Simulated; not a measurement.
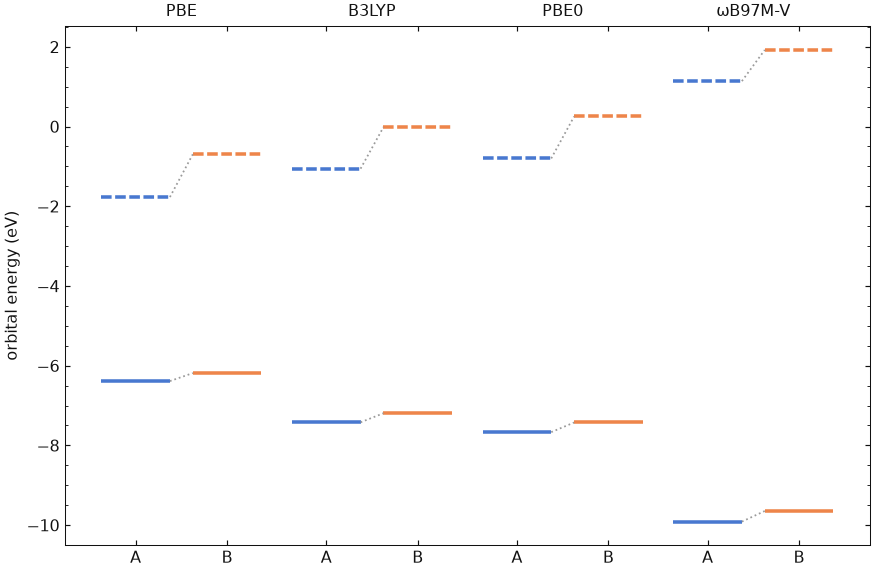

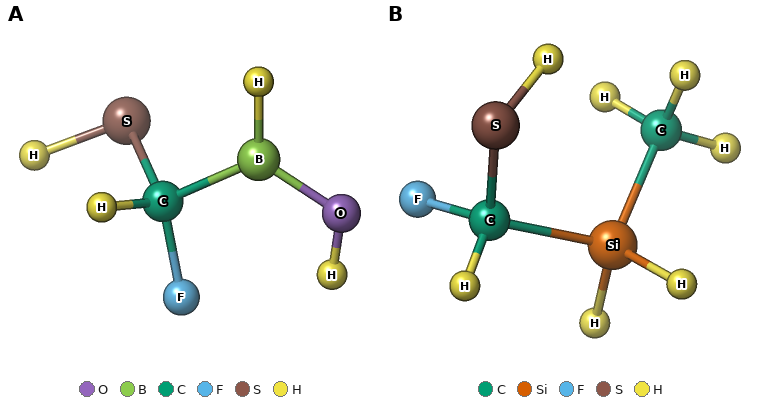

One change: A, CH₄BFOS (SMILES OB[C@H](F)S), becomes B, C₂H₇FSSi (SMILES C[SiH2][C@H](F)S). BH₂O (bound through B) on C is replaced by CH₅Si (bound through Si). HOMO (solid) and LUMO (dashed) computed in def2-TZVPP at PBE0-D4/def2-TZVP geometries, both minima by their frequencies, gas phase. Empty levels above zero depend strongly on the basis.

What does the change do to HOMO and LUMO?

Answer. PBE: the HOMO rises by 0.20 eV, the LUMO rises by 1.07 eV, and the separation goes from 4.62 to 5.49 eV. B3LYP: the HOMO rises by 0.23 eV, the LUMO rises by 1.04 eV, and the separation goes from 6.36 to 7.18 eV. PBE0: the HOMO rises by 0.24 eV, the LUMO rises by 1.05 eV, and the separation goes from 6.87 to 7.68 eV. ωB97M-V: the HOMO rises by 0.27 eV, the LUMO rises by 0.78 eV, and the separation goes from 11.05 to 11.57 eV.

Do the functionals agree on the effect?

Answer. They agree on the direction for both levels; the HOMO shift lies between 0.20 and 0.27 eV and the LUMO shift between 0.78 and 1.07 eV, while the separations themselves differ by up to 6.4 eV between functionals.

Note: one conformer of each flexible molecule.
